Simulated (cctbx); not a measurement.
# What bonding does to the structure factors of Ti₂AlC

Ti₂AlC (space group P6₃/mmc, No. 194), a = 3.068 Å and c = 13.744 Å. Static structure factors of the conventional cell, from a density by PBE in GPAW (a 550 eV cutoff and 9 × 9 × 2 k-points), are set against those of free spherical atoms at the same places. The cell and the atoms were relaxed with PBE first. The right panel gives the relative changes of the structure factors for X-rays and for electrons, without the weakest reflections.

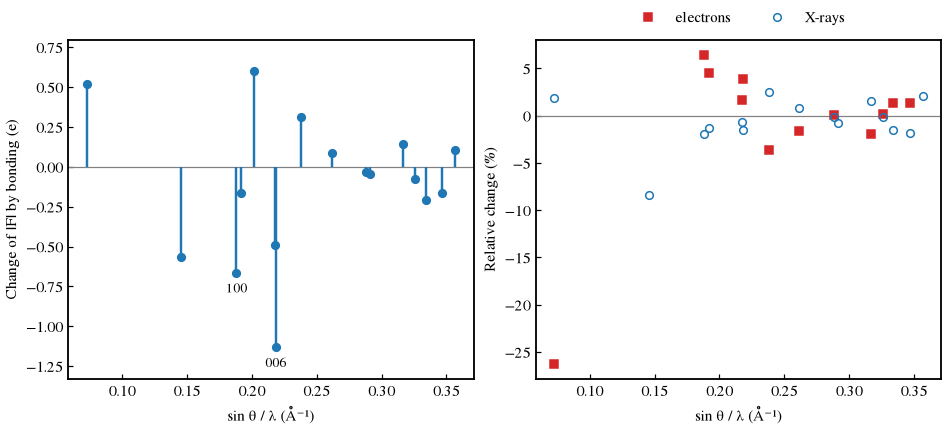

Among the reflections shown the largest change is on 006: |F| goes from 72.90 to 71.77 e, a change of −1.6 %. Electrons feel the nuclei and the electrons together, and at low angles the two nearly cancel, so the same change of density weighs more: for electrons the structure factor of 002 changes by −26.2 %, for X-rays by 1.9 %.

Unless a measurement is named, the values are calculated.

Wall times in the study that this comes from, which may hold more runs than are used here (Ti2AlC), on shared hosts:

| program | run | level | atoms | k-mesh | cutoff | hardware | wall time |
| --- | --- | --- | --- | --- | --- | --- | --- |
| GPAW | SCF and density | PBE | 8 | 9×9×2 | 550 eV | 4 MPI ranks of Intel Xeon Platinum 8259CL at 2.50GHz (Skylake/Cascade Lake) | 63 s |
| cctbx | structure factors | – | – | – | – | 1 thread of Intel Xeon Platinum 8259CL at 2.50GHz (Skylake/Cascade Lake) | 0.48 s |

Each time is that of one step. Some steps read the files of earlier runs, which need not all be listed here.
